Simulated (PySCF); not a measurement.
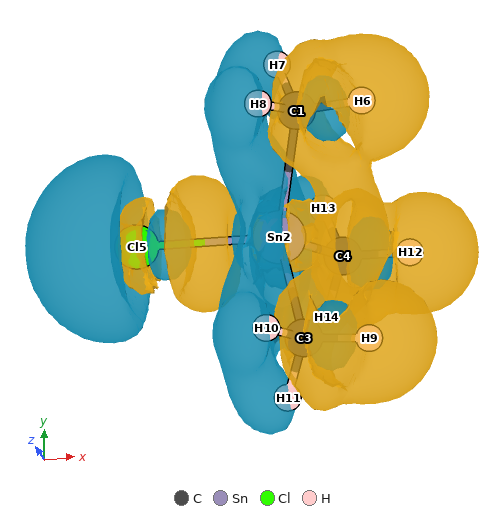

*C3H9ClSn, SMILES `C[Sn](C)(C)Cl`. Change of the electron density in a uniform field of 0.21 V/Å, surfaces at ±0.001 e/Å³ (yellow: gain, teal: loss).*

Method: PBE/def2-TZVP; geometry: GFN2-xTB; program: PySCF. Core potentials replace the inner electrons of Sn; spin–orbit coupling isn't included. No frequency check shows the geometry to be a minimum. A basis without diffuse functions makes polarisabilities too small. GFN2-xTB bond lengths at metals and heavier atoms can be off by up to 0.1 Å and shapes distorted, which carries into these values.

Geometry (Å), atoms numbered from 1:

```
C1       0.8197    1.6507    1.3457
Sn2      0.2484   -0.0003    0.0009
C3       0.8122   -1.9921    0.7614
C4       0.8356    0.3362   -2.0970
Cl5     -2.0853    0.0036   -0.0086
H6       1.8988    1.7226    1.4117
H7       0.4201    2.5833    0.9651
H8       0.4009    1.4706    2.3362
H9       1.8910   -2.0854    0.8008
H10      0.4134   -2.1261    1.7576
H11      0.4091   -2.7572    0.1083
H12      1.9154    0.3519   -2.1850
H13      0.4396    1.2829   -2.4378
H14      0.4361   -0.4577   -2.7171
```

The field was applied in both directions; the picture shows the one opposite to the script's first.

Question: Along which Cartesian direction does the field point?

Answer: Along −x: electrons gather on the +x side, against the field.

Question: What dipole is induced, and what polarisability does it imply?

Answer: The induced dipole is 0.93 D (along the field); α along this axis, from the fields in both directions, is 91 bohr³ (13.5 Å³).

Cost: the PySCF run behind this (14 atoms in its input) took 73 s of wall time on one thread of Intel Xeon 6975P-C (Granite Rapids). The host was shared, so the time is rough.
